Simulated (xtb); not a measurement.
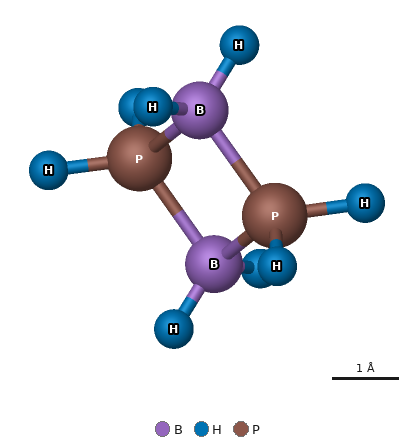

The input geometry (ball-and-stick view, seen at a tilt).

**Run report: B$_{2}$P$_{2}$H$_{8}$ (charge +1), energy and gradient calculation**

System: B$_{2}$P$_{2}$H$_{8}$, charge +1, multiplicity 2.
Method: GFN1-xTB (xtb 6.7.1).

The geometry is that of the parent species in another charge or spin state. The geometry comes from this level: GFN2-xTB.

**Input file (coord)**
```
$coord
     -2.638605690554      0.153748117500     -0.305115180082  b
     -3.586076574919      1.434566690248     -1.878349973356  h
     -4.066388264015     -0.985208715074      0.989838544079  h
     -0.076855161489      1.973951218000      1.659425201818  p
      2.640174163237     -0.144715226624      0.295061837099  b
      3.607732836307     -1.418560709973      1.861625897153  h
      4.050911407054      1.002669784465     -1.011457010945  h
      0.076193757345     -1.978448766177     -1.654700886506  p
     -0.369781608067      2.044173440791      4.265584294812  h
      0.107015190438      4.570964036551      1.335620630363  h
     -0.111569430398     -4.570510502281     -1.297353676339  h
      0.367268272321     -2.082648264689     -4.260160780834  h
$end
```

Command:
```bash
xtb coord -c 1 --uhf 1 --json --gfn1 --grad -P 1 > coord.out
```

**Output**
```
* xtb version 6.7.1
   ID    Z sym.   atoms
    1    5 b      1, 5
    2    1 h      2, 3, 6, 7, 9-12
    3   15 p      4, 8

           -------------------------------------------------
          |                Calculation Setup                |
           -------------------------------------------------

          program call               : xtb coord -c 1 --uhf 1 --json --gfn1 --grad -P 1
          coordinate file            : coord
          omp threads                :                     1

########################################################################
[WARNING] Please study the warnings concerning your input carefully
-1- prog_main_parseArguments: The use of '--gfn1' is discouraged, please use '--gfn 1' next time
########################################################################

           -------------------------------------------------
          |                 G F N 1 - x T B                 |
           -------------------------------------------------

      * Hamiltonian:
        H0-scaling (s, p, d)           1.850000    2.250000    2.000000
        zeta-weighting                 0.000000
      * Dispersion:
        s8                             2.400000
        a1                             0.630000
        a2                             5.000000
        s9                             0.000000
      * Repulsion:
        kExp                           1.500000
        rExp                           1.000000
      * Coulomb:
        alpha                          2.000000
        third order                    atomic
        anisotropic                    false
      * Halogen bond correction:
        rad-scale                      1.300000
        damping                        0.440000

          ...................................................
          :                      SETUP                      :
          :.................................................:
          :  # basis functions                  44          :
          :  # atomic orbitals                  42          :
          :  # shells                           26          :
          :  # electrons                        23          :
          :  # halogen bonds                     0          :
          :  max. iterations                   250          :
          :  Hamiltonian                  GFN1-xTB          :
          :  restarted?                      false          :
          :  GBSA solvation                  false          :
          :  PC potential                    false          :
          :  electronic temp.          300.0000000     K    :
          :  accuracy                    1.0000000          :
          :  -> integral cutoff          0.2500000E+02      :
          :  -> integral neglect         0.1000000E-07      :
          :  -> SCF convergence          0.1000000E-05 Eh   :
          :  -> wf. convergence          0.2000000E-04 e    :
          :  Broyden damping             0.4000000          :
          :  net charge                          1          :
          :  unpaired electrons                  1          :
          ...................................................

 iter      E             dE          RMSdq      gap      omega  full diag
   1    -11.9279411 -0.119279E+02  0.624E+00    5.58       0.0  T
   2    -11.9360988 -0.815768E-02  0.373E+00    5.66       1.0  T
   3    -11.9349781  0.112074E-02  0.807E-01    5.68       1.0  T
   4    -11.9311047  0.387338E-02  0.592E-01    5.53       1.0  T
   5    -11.9361753 -0.507062E-02  0.572E-01    5.59       1.0  T
   6    -11.9387609 -0.258559E-02  0.288E-02    5.64       1.0  T
   7    -11.9387634 -0.244401E-05  0.370E-02    5.65       1.0  T
   8    -11.9387878 -0.244562E-04  0.231E-03    5.65      12.5  T
   9    -11.9387878  0.485728E-07  0.319E-03    5.65       9.0  T
  10    -11.9387879 -0.920306E-07  0.339E-05    5.65     851.7  T
  11    -11.9387879 -0.998135E-11  0.196E-06    5.65   14740.2  T

   *** convergence criteria satisfied after 11 iterations ***

         #    Occupation            Energy/Eh            Energy/eV
      -------------------------------------------------------------
         1        2.0000           -0.9897112             -26.9314
       ...           ...                  ...                  ...
         6        2.0000           -0.7115032             -19.3610
         7        2.0000           -0.6960560             -18.9406
         8        2.0000           -0.6563473             -17.8601
         9        2.0000           -0.6510503             -17.7160
        10        2.0000           -0.6462431             -17.5852
        11        2.0000           -0.6413948             -17.4532
        12        1.0000           -0.6105369             -16.6136 (HOMO)
        13                         -0.4030632             -10.9679 (LUMO)
        14                         -0.4006473             -10.9022
        15                         -0.3689917             -10.0408
        16                         -0.3625478              -9.8654
        17                         -0.3600843              -9.7984
       ...                                ...                  ...
        42                          1.4281249              38.8613
      -------------------------------------------------------------
                  HL-Gap            0.2074737 Eh            5.6456 eV
             Fermi-level           -0.5663815 Eh          -15.4120 eV

 SCC (total)                   0 d,  0 h,  0 min,  0.014 sec
 SCC setup                      ...        0 min,  0.000 sec (  0.795%)
 Dispersion                     ...        0 min,  0.000 sec (  0.434%)
 classical contributions        ...        0 min,  0.000 sec (  0.203%)
 integral evaluation            ...        0 min,  0.004 sec ( 25.382%)
 iterations                     ...        0 min,  0.004 sec ( 27.592%)
 molecular gradient             ...        0 min,  0.006 sec ( 44.474%)
 printout                       ...        0 min,  0.000 sec (  1.052%)

         :::::::::::::::::::::::::::::::::::::::::::::::::::::
         ::                     SUMMARY                     ::
         :::::::::::::::::::::::::::::::::::::::::::::::::::::
         :: total energy             -11.823957718675 Eh    ::
         :: gradient norm              0.053185830800 Eh/a0 ::
         :: HOMO-LUMO gap              5.645647358779 eV    ::
         ::.................................................::
         :: SCC energy               -11.938787855705 Eh    ::
         :: -> electrostatic           0.103083384852 Eh    ::
         :: repulsion energy           0.119832433596 Eh    ::
         :: dispersion energy         -0.005002296565 Eh    ::
         :: halogen bond corr.         0.000000000000 Eh    ::
         :: add. restraining           0.000000000000 Eh    ::
         :: total charge               1.000000000540 e     ::
         :::::::::::::::::::::::::::::::::::::::::::::::::::::

           -------------------------------------------------
          |                Property Printout                |
           -------------------------------------------------

    * Orbital Energies and Occupations

         #    Occupation            Energy/Eh            Energy/eV
      -------------------------------------------------------------
         1        2.0000           -0.9897112             -26.9314
         2        2.0000           -0.9732807             -26.4843
         3        2.0000           -0.7687048             -20.9175
         4        2.0000           -0.7644824             -20.8026
         5        2.0000           -0.7279653             -19.8089
         6        2.0000           -0.7115032             -19.3610
         7        2.0000           -0.6960560             -18.9406
         8        2.0000           -0.6563473             -17.8601
         9        2.0000           -0.6510503             -17.7160
        10        2.0000           -0.6462431             -17.5852
        11        2.0000           -0.6413948             -17.4532
        12        1.0000           -0.6105369             -16.6136 (HOMO)
        13                         -0.4030632             -10.9679 (LUMO)
        14                         -0.4006473             -10.9022
        15                         -0.3689917             -10.0408
        16                         -0.3625478              -9.8654
        17                         -0.3600843              -9.7984
        18                         -0.3415833              -9.2950
        19                         -0.3101865              -8.4406
        20                         -0.2867210              -7.8021
        21                         -0.2723512              -7.4111
        22                         -0.2712624              -7.3814
        23                         -0.2683705              -7.3027
       ...                                ...                  ...
        42                          1.4281249              38.8613
      -------------------------------------------------------------
                  HL-Gap            0.2074737 Eh            5.6456 eV
             Fermi-level           -0.5663815 Eh          -15.4120 eV

  Mulliken/CM5 charges         n(s)   n(p)   n(d)
     1b     0.17314 -0.08850   0.913  1.914  0.000
     2h     0.00869  0.11860   0.991  0.000  0.000
     3h     0.00922  0.11913   0.991  0.000  0.000
     4p     0.04572 -0.09035   1.753  3.011  0.190
     5b     0.17314 -0.08848   0.913  1.914  0.000
     6h     0.00925  0.11915   0.991  0.000  0.000
     7h     0.00867  0.11858   0.991  0.000  0.000
     8p     0.04573 -0.09038   1.753  3.011  0.190
     9h     0.13116  0.22015   0.869  0.000  0.000
    10h     0.13203  0.22095   0.868  0.000  0.000
    11h     0.13163  0.22060   0.868  0.000  0.000
    12h     0.13162  0.22055   0.868  0.000  0.000

Wiberg/Mayer (AO) data.
largest (>0.10) Wiberg bond orders for each atom

 ---------------------------------------------------------------------------
     #   Z sym  total        # sym  WBO       # sym  WBO       # sym  WBO
 ---------------------------------------------------------------------------
     1   5 b    3.453 --     2 h    0.871     3 h    0.870     4 p    0.742
                             8 p    0.742
     2   1 h    0.996 --     1 b    0.871
     3   1 h    0.996 --     1 b    0.870
     4  15 p    3.645 --     9 h    0.888    10 h    0.887     5 b    0.742
                             1 b    0.742     8 p    0.215
     5   5 b    3.453 --     7 h    0.871     6 h    0.870     4 p    0.742
                             8 p    0.742
     6   1 h    0.996 --     5 b    0.870
     7   1 h    0.996 --     5 b    0.871
     8  15 p    3.644 --    12 h    0.888    11 h    0.888     1 b    0.742
                             5 b    0.742     4 p    0.215
     9   1 h    0.982 --     4 p    0.888
    10   1 h    0.982 --     4 p    0.887
    11   1 h    0.982 --     8 p    0.888
    12   1 h    0.982 --     8 p    0.888
 ---------------------------------------------------------------------------

Topologies differ in total number of bonds
Writing topology from bond orders to xtbtopo.mol

 dipole moment from electron density (au)
     X       Y       Z
  -0.0010  -0.0062   0.0066  total (Debye):    0.023

           -------------------------------------------------
          | TOTAL ENERGY              -11.823957718675 Eh   |
          | GRADIENT NORM               0.053185830800 Eh/α |
          | HOMO-LUMO GAP               5.645647358779 eV   |
           -------------------------------------------------

------------------------------------------------------------------------
------------------------------------------------------------------------
 total:
 *  cpu-time:     0 d,  0 h,  0 min,  0.022 sec
 * ratio c/w:     1.000 speedup
 SCF:
 *  cpu-time:     0 d,  0 h,  0 min,  0.014 sec
 * ratio c/w:     1.000 speedup
```

**Standard error**
```
normal termination of xtb
```

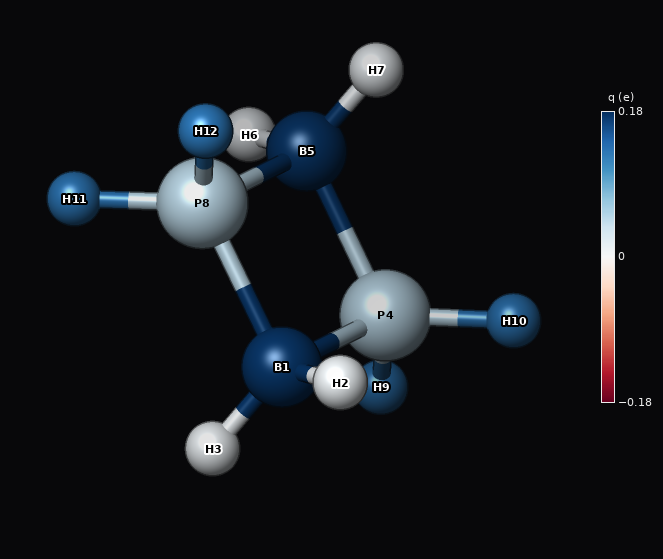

Mulliken charges, as the colour of each atom (ball-and-stick view, seen at a tilt; atoms are numbered from 1 in the order of the input). By element: B +0.17, H +0.01 to +0.13 and P +0.05 e.

**Key numbers**

| quantity | value |
| --- | --- |
| outcome | converged |
| electrons treated | 23 |
| total energy | −11.823958 hartree |
| dispersion energy | −0.005002 hartree |
| basis functions | 44 |
| largest force | 1.756 eV/Å |
| hardware | 1 thread of Intel Xeon (Sapphire Rapids), 192 GiB of memory available, shared host |
| peak memory | 0.069 GiB |
